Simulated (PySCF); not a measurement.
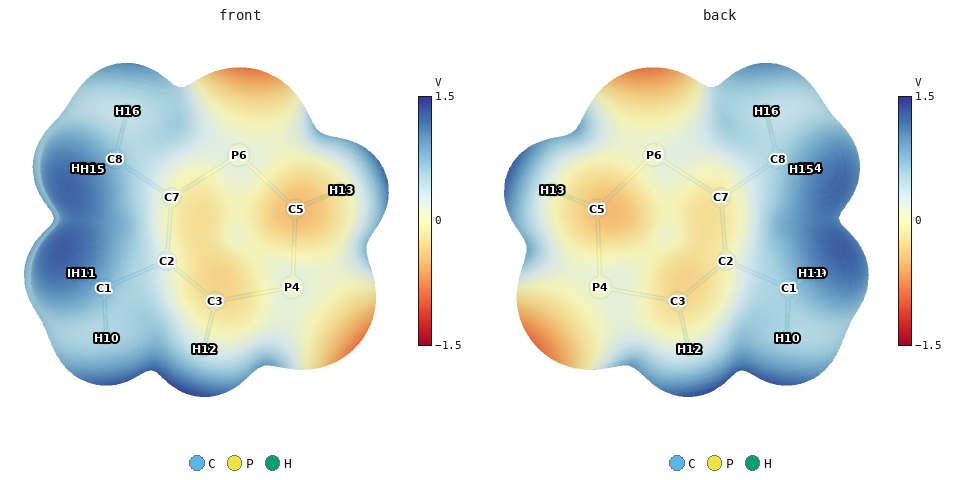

*C6H8P2 (SMILES Cc1cpcpc1C). The molecular electrostatic potential painted on the density surface at 0.004 e/bohr³, seen from the front and from behind; red is negative and blue positive.*

Geometry: GFN2-xTB.

Level of theory: PBE0/pcSseg-1, SCF density, gas phase, non-relativistic in PySCF 2.14.0.

```xyz
16

C    -1.1816   -1.4602    0.0166
C     0.0585   -0.6085    0.0117
C     1.2776   -1.2703    0.0346
P     2.8911   -0.6448    0.0284
C     2.6290    1.0608   -0.0163
P     1.1695    1.9775   -0.0391
C    -0.1002    0.7765   -0.0150
C    -1.4868    1.3600   -0.0256
H    -1.7799   -1.2670   -0.8733
H    -0.9284   -2.5171    0.0376
H    -1.7984   -1.2367    0.8865
H     1.2375   -2.3547    0.0579
H     3.5341    1.6619   -0.0308
H    -2.0433    1.0325   -0.9042
H    -2.0480    1.0509    0.8568
H    -1.4383    2.4481   -0.0372
```

Question: Describe the electrostatic potential map.

Answer: The most negative region (about −0.8 V) lies over P4 and P6, the most positive (about +1.4 V) over H10 and H12.

Question: How polar is the molecule by this calculation?

Answer: Its dipole moment is 2.43 D.

Run time: the PBE0/pcSseg-1 NMR shielding run behind this (16 atoms in its input) took 1.8 min (wall time) on one thread (processor not recorded).
